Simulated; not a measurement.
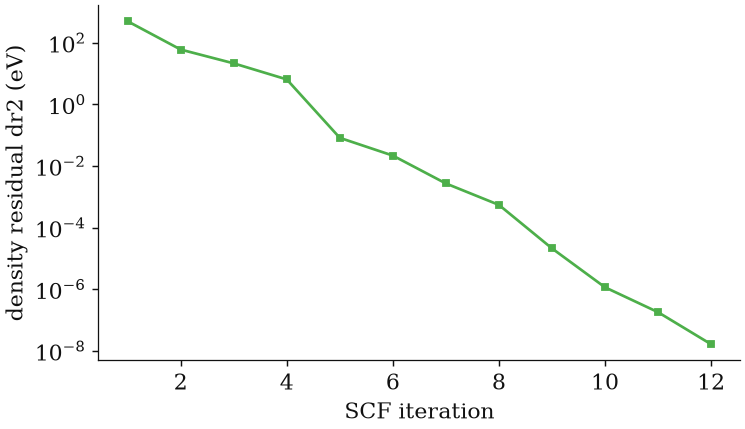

The plot shows the SCF iterations of a calculation: density residual dr2. The starting density is a sum of atomic densities corrected by a trained network.

Cs2Ta2AlPt (6 atoms in the cell, total charge −4), run with an electronic-structure code.

```
crystal:
  lattice:
    - [5.795731981, 0.0, 0.0]
    - [0.0, 5.795731981, 0.0]
    - [0.0, 0.0, 5.6990349837]
  atoms:
    - { symbol: Cs, position: [0.0, 0.0, 0.5] }
    - { symbol: Cs, position: [0.5, 0.5, 0.5] }
    - { symbol: Ta, position: [0.5, 0.0, 0.5] }
    - { symbol: Ta, position: [0.0, 0.5, 0.5] }
    - { symbol: Al, position: [0.0, 0.0, 0.0] }
    - { symbol: Pt, position: [0.5, 0.5, 0.0] }
basis:
  ecutwfc: 420
kpoints:
  mp_grid: { grid: [6, 6, 8] }
hamiltonian:
  xc: pbe
scf:
  occupations: { method: gaussian, width: 0.1 }
  max_iter: 80
output:
  forces: true
  eigenvalues: true
  stress: true
total_charge: -4
```

Command:
```bash
dft run input.yaml --threads 1 --pin off --max-ram 2560MiB --backend cpu --events-out ev --progress --plain --runs-dir out
```

Did the calculation converge?

The run converged; it took 12 iterations. The residual falls at every step.

Read the residual at the first and at the last step drawn.

It starts near 500 and ends near 2 × 10⁻⁸ eV.

Is anything amiss with this input?

The input holds a fault (a charge that the system can't hold). The SCF closed all the same, which doesn't make the results meaningful for the real system.

Run time: the run behind this (6 atoms in its input) needed 33 s (wall time) on one thread of Intel Xeon Platinum 8488C (Sapphire Rapids), with a peak memory of 0.66 GiB. The host was shared, so the time is rough. The program was a development build.
